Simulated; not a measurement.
# FH3Si: molecular dynamics

The plan is to follow the molecule's vibrations and see whether its bonds hold. The start is relaxed first. Runs: 250 steps of 0.5 fs under a Langevin thermostat, set from 700 K to 1400 K by a schedule; 40 steps of 2 fs under a Langevin thermostat at 500 K. SMILES of the start: F[SiH3].

Program: an electronic-structure code. Level of theory: RKS BLYP-D4/def2-SVP. These are calculated values, not measurements.

## Step 1: The starting structure

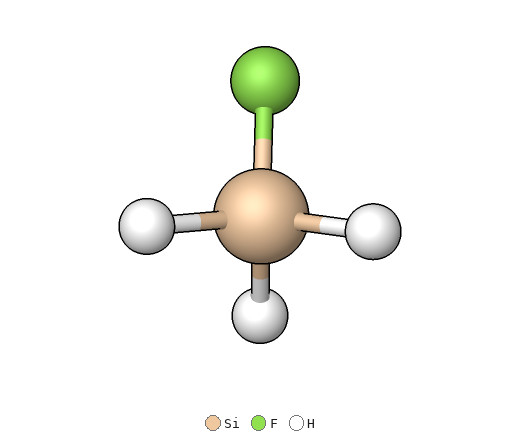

Start, viewed from a free direction; silicon light orange, fluorine green, hydrogen white.

Coordinates:

```xyz
5

Si    0.0000    0.0000    0.0000
F     0.0000    0.0000    1.5900
H     1.3768    0.0000   -0.4862
H    -0.6877    1.1914   -0.4862
H    -0.6877   -1.1914   -0.4862
```

## Step 2: Relaxing the start

Input file input.yaml:

```yaml
crystal:
  periodic: [false, false, false]
  atoms:
    - { symbol: Si, position_ang: [0.0, 0.0, 0.0] }
    - { symbol: F, position_ang: [0.0, 0.0, 1.59] }
    - { symbol: H, position_ang: [1.3768, 0.0, -0.4862] }
    - { symbol: H, position_ang: [-0.6877, 1.1914, -0.4862] }
    - { symbol: H, position_ang: [-0.6877, -1.1914, -0.4862] }
basis:
  gaussian: { orbitals: def2-SVP }
hamiltonian:
  xc: blyp
  dispersion: d4
relax:
  f_tol: 0.02
  max_steps: 40
output:
  orbitals: {}
```

Launch:

```console
dft run input.yaml --threads 1 --pin off --max-ram 2048MiB --backend cpu --events-out ev --progress --plain --runs-dir out
```

Output (excerpt; [...] marks lines left out):

```text
Warning: RAYON_NUM_THREADS=1 ignored (pool sized by the plan → 1); use --threads N
[...]
Functional definition: BLYP
[...]
518 factors; their error is unknown
[...]
mean field -10639.14304108 eV, -390.9812952896 hartree, gradient 2.6e-5 eV, S^2 0.000000; 0 other end points of the search recorded, 0 dependent functions left out
[...]
reference -10639.14330103 eV, -390.9813048425 hartree; 13, 13 occupied and 34, 34 virtual orbitals, 518 factors
relax step   1: F+E_penalty+E_count = -10639.25165983 eV  Δ(F+E_penalty+E_count) = +0.000e0 eV  max|allowed force component| = 1.860e0 eV/Å  Δτ_max = 0.0000 Å  (22 SCF iters, accepted)
[...]
relax step   3: F+E_penalty+E_count = -10639.33910200 eV  Δ(F+E_penalty+E_count) = -1.835e-2 eV  max|allowed force component| = 1.423e-1 eV/Å  Δτ_max = 0.0188 Å  (26 SCF iters, accepted)
[...]
relax step   4: F+E_penalty+E_count = -10639.33936310 eV  Δ(F+E_penalty+E_count) = -2.611e-4 eV  max|allowed force component| = 2.287e-3 eV/Å  Δτ_max = 0.0021 Å  (26 SCF iters, accepted)
518 factors; their error is unknown
mean field -10639.23109123 eV, -390.9845310729 hartree, gradient 1.1e-5 eV, S^2 0.000000; 1 other end points of the search recorded, 0 dependent functions left out
[...]
reference -10639.23135204 eV, -390.9845406573 hartree; 13, 13 occupied and 34, 34 virtual orbitals, 518 factors
Total energy: -10639.33962390 eV, -390.9885195749 hartree
Atom 0 at     0.000291     0.000000    -0.013229 Å, force    -0.000072    -0.000000    -0.002287 eV/Å
Atom 1 at     0.000090     0.000000     1.627808 Å, force     0.000041     0.000000     0.001304 eV/Å
Atom 2 at     1.418514    -0.000000    -0.494226 Å, force    -0.000705     0.000000     0.000353 eV/Å
Atom 3 at    -0.708748     1.228159    -0.494476 Å, force     0.000367    -0.000557     0.000315 eV/Å
Atom 4 at    -0.708748    -1.228159    -0.494476 Å, force     0.000367     0.000557     0.000315 eV/Å
Dipole moment:     0.000038     0.000000    -0.263247 e Å
```

It took 3.9 s on 1 thread of Arm Neoverse V1, shared host; peak memory 0.086 GiB.

Relaxation path:

```csv
step,energy from step 1 (eV),largest force component (eV/Å)
1,0.0000,1.8596
2,-0.0691,1.0255
3,-0.0874,0.1423
4,-0.0877,0.0023
```

Step 1 is the start.

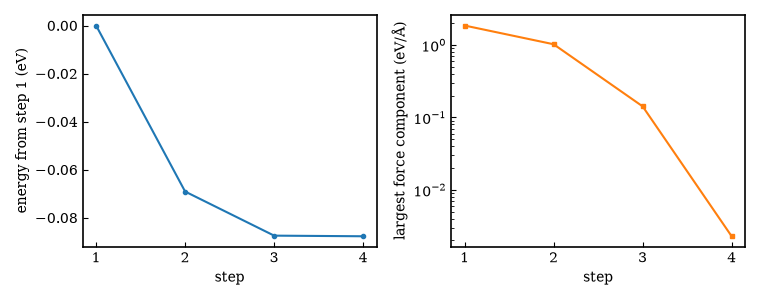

How energy and force went from step to step.

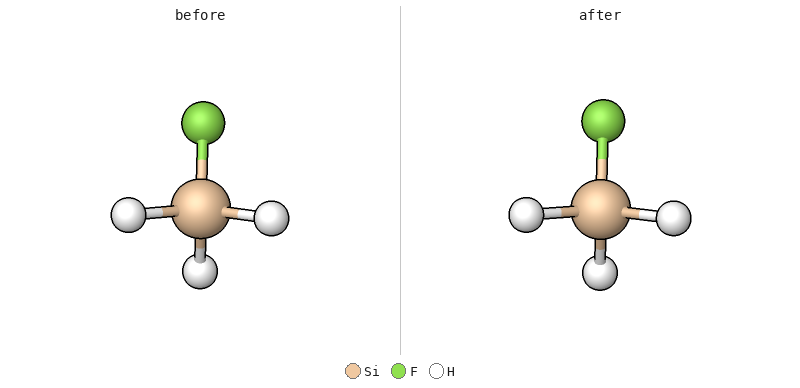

The structure before (left) and after (right), drawn at the same scale.

After: Bond lengths: Si1–F2 1.641 Å, Si1–H3 1.498 Å, Si1–H4 1.498 Å, Si1–H5 1.498 Å. Angles: F2–Si1–H3 108.7°, F2–Si1–H4 108.7°, F2–Si1–H5 108.7°, H3–Si1–H4 110.2°, H3–Si1–H5 110.2°, H4–Si1–H5 110.2°.

## Step 3: Run 1

250 steps of 0.5 fs under a Langevin thermostat, set from 700 K to 1400 K by a schedule, from the relaxed start.

Input file input.yaml:

```yaml
crystal:
  periodic: [false, false, false]
  atoms:
    - { symbol: Si, position_ang: [0.000291, 0.0, -0.013229] }
    - { symbol: F, position_ang: [9.0e-05, 0.0, 1.627808] }
    - { symbol: H, position_ang: [1.418514, 0.0, -0.494226] }
    - { symbol: H, position_ang: [-0.708748, 1.228159, -0.494476] }
    - { symbol: H, position_ang: [-0.708748, -1.228159, -0.494476] }
basis:
  gaussian: { orbitals: def2-SVP }
hamiltonian:
  xc: blyp
  dispersion: d4
md:
  timestep: 0.5
  n_steps: 250
  ensemble: nvt_langevin
  temperature: 700.0
  initial_velocities: maxwell_boltzmann
  seed: 875146
  friction: 0.01
  temperature_schedule:
    - { n_steps: 62, end_temperature: 700.0 }
    - { n_steps: 188, end_temperature: 1400.0 }
```

Launch:

```console
dft run input.yaml --threads 1 --pin off --max-ram 2048MiB --backend cpu --events-out ev --progress --plain --runs-dir out
```

Output (excerpt; [...] marks lines left out):

```text
Warning: RAYON_NUM_THREADS=1 ignored (pool sized by the plan → 1); use --threads N
[...]
[... 1 set-up line as earlier in the session ...]
[...]
518 factors; their error is unknown
[...]
mean field -10639.23109124 eV, -390.9845310734 hartree, gradient 3.4e-5 eV, S^2 0.000000; 0 other end points of the search recorded, 0 dependent functions left out
[...]
reference -10639.23135205 eV, -390.9845406578 hartree; 13, 13 occupied and 34, 34 virtual orbitals, 518 factors
md step     0: t =     0.00 fs  T =   560.0 K (target 700.0 K)  F+E_penalty+E_count = -10639.33936310 eV  E_kin = 0.361928 eV  (23 SCF iters)
[...]
md step    19: t =     9.50 fs  T =   200.6 K (target 700.0 K)  F+E_penalty+E_count = -10639.14289235 eV  E_kin = 0.129652 eV  (26 SCF iters, 3 dispersion substeps)
[...]
md step    38: t =    19.00 fs  T =   445.6 K (target 700.0 K)  F+E_penalty+E_count = -10639.26821644 eV  E_kin = 0.287993 eV  (25 SCF iters, 3 dispersion substeps)
[...]
md step    57: t =    28.50 fs  T =   282.2 K (target 700.0 K)  F+E_penalty+E_count = -10639.13581656 eV  E_kin = 0.182383 eV  (25 SCF iters, 3 dispersion substeps)
[...]
md step    74: t =    37.00 fs  T =   420.7 K (target 742.8 K)  F+E_penalty+E_count = -10639.28964029 eV  E_kin = 0.271895 eV  (25 SCF iters, 3 dispersion substeps)
md step    75: t =    37.50 fs  T =   437.0 K (target 746.5 K)  F+E_penalty+E_count = -10639.28454878 eV  E_kin = 0.282409 eV  (25 SCF iters, 3 dispersion substeps)
```

## Step 4: The log goes on: dynamics from the start

Output, continued (excerpt; [...] marks lines left out):

```text
md step    76: t =    38.00 fs  T =   432.5 K (target 750.3 K)  F+E_penalty+E_count = -10639.27648738 eV  E_kin = 0.279533 eV  (25 SCF iters, 3 dispersion substeps)
[...]
md step   100: t =    50.00 fs  T =   435.6 K (target 839.6 K)  F+E_penalty+E_count = -10639.16905946 eV  E_kin = 0.281552 eV  (25 SCF iters, 3 dispersion substeps)
[...]
md step   124: t =    62.00 fs  T =   591.4 K (target 929.0 K)  F+E_penalty+E_count = -10639.15353929 eV  E_kin = 0.382241 eV  (25 SCF iters, 3 dispersion substeps)
[...]
md step   148: t =    74.00 fs  T =   315.5 K (target 1018.4 K)  F+E_penalty+E_count = -10638.95943486 eV  E_kin = 0.203926 eV  (26 SCF iters, 3 dispersion substeps)
[...]
md step   170: t =    85.00 fs  T =   602.5 K (target 1100.3 K)  F+E_penalty+E_count = -10639.22414438 eV  E_kin = 0.389398 eV  (26 SCF iters, 3 dispersion substeps)
md step   171: t =    85.50 fs  T =   603.0 K (target 1104.0 K)  F+E_penalty+E_count = -10639.20434750 eV  E_kin = 0.389688 eV  (26 SCF iters, 3 dispersion substeps)
```

## Step 5: The output, continued: dynamics from the start

The log, continued (excerpt; [...] marks lines left out):

```text
md step   172: t =    86.00 fs  T =   671.4 K (target 1107.7 K)  F+E_penalty+E_count = -10639.17896131 eV  E_kin = 0.433918 eV  (26 SCF iters, 3 dispersion substeps)
[...]
md step   191: t =    95.50 fs  T =   572.8 K (target 1178.5 K)  F+E_penalty+E_count = -10639.09725739 eV  E_kin = 0.370220 eV  (25 SCF iters, 3 dispersion substeps)
[...]
md step   210: t =   105.00 fs  T =   463.9 K (target 1249.2 K)  F+E_penalty+E_count = -10639.02645760 eV  E_kin = 0.299850 eV  (26 SCF iters, 3 dispersion substeps)
[...]
md step   229: t =   114.50 fs  T =   906.2 K (target 1319.9 K)  F+E_penalty+E_count = -10639.19117255 eV  E_kin = 0.585665 eV  (26 SCF iters, 3 dispersion substeps)
[...]
md step   248: t =   124.00 fs  T =  1354.6 K (target 1390.7 K)  F+E_penalty+E_count = -10639.01525292 eV  E_kin = 0.875496 eV  (26 SCF iters, 3 dispersion substeps)
md step   249: t =   124.50 fs  T =  1271.9 K (target 1394.4 K)  F+E_penalty+E_count = -10639.03756797 eV  E_kin = 0.822053 eV  (26 SCF iters, 3 dispersion substeps)
[...]
md step   250: t =   125.00 fs  T =  1293.5 K (target 1398.1 K)  F+E_penalty+E_count = -10639.05103624 eV  E_kin = 0.835993 eV  (22 SCF iters, 3 dispersion substeps)
Total energy: -10639.05129965 eV, -390.9779238542 hartree
Atom 0 at     0.120834     0.105197    -0.033911 Å, force    -0.928257     0.547691    -1.636156 eV/Å
Atom 1 at     0.457347     0.011972     1.553227 Å, force     0.246851    -0.011220     0.228688 eV/Å
Atom 2 at     0.692845     1.381651    -0.728965 Å, force    -0.398552    -0.611701     0.795133 eV/Å
Atom 3 at    -1.361566    -0.139331    -0.297764 Å, force     0.148815     0.682564     0.501984 eV/Å
Atom 4 at     0.527365    -1.016299    -0.889886 Å, force     0.931143    -0.607334     0.110352 eV/Å
Dipole moment:     0.004659     0.047155    -0.156902 e Å
```

It took 3 min on 1 thread of Arm Neoverse V1, shared host; peak memory 0.07 GiB.

## Step 6: What the atoms did

The trajectory, every 18 steps (energies from step 0):

```csv
time (fs),T (K),potential energy change (meV/atom)
0.0,560,0.0
9.0,180,37.0
18.0,518,10.6
27.0,224,44.5
36.0,444,10.5
45.0,263,42.0
54.0,625,25.5
63.0,581,39.8
72.0,301,73.4
81.0,422,66.0
90.0,408,55.5
99.0,855,25.6
108.0,735,28.3
117.0,711,72.9
125.0,1294,57.7
```

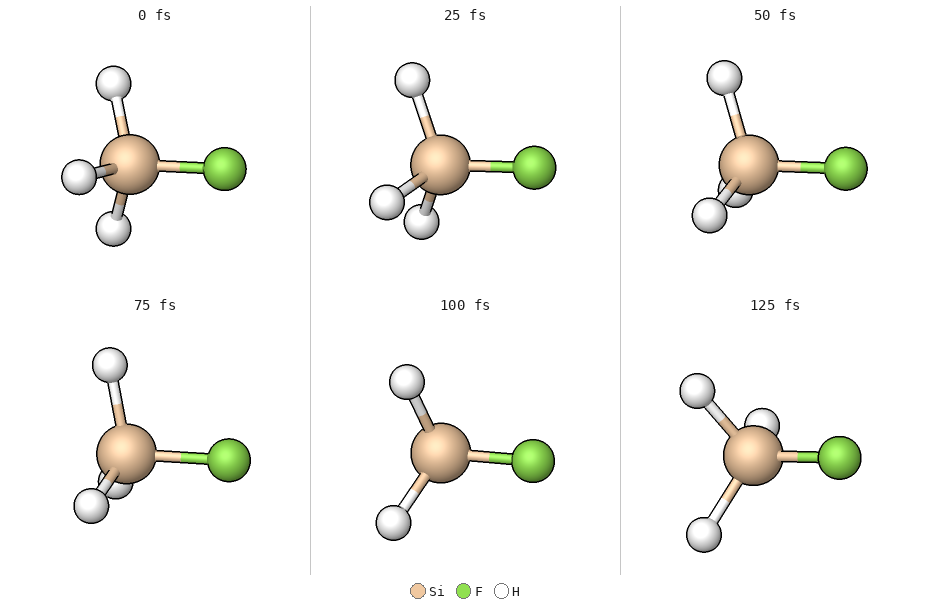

The system at six times, viewed from a free direction. Sticks join atoms within a bonding distance in each frame.

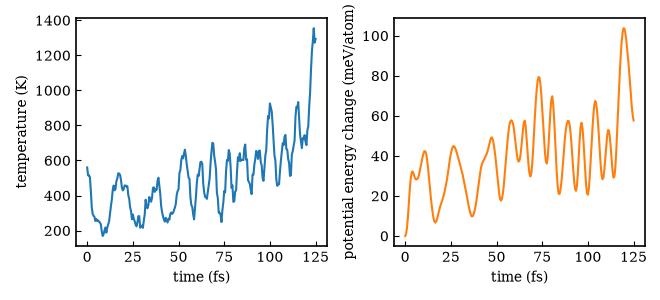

Time series of the run, each on its own scale.

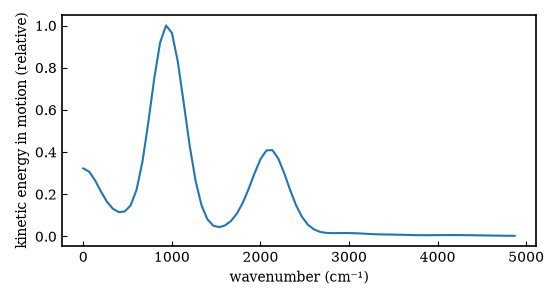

Power spectrum of the mass-weighted velocities; a run of 125 fs resolves no finer than about 530 cm⁻¹.

Maxima of the velocity power spectrum (cm⁻¹, relative height; resolution about 530 cm⁻¹): 930 (100), 2130 (41).

(Part 1 of 2 ends here.)
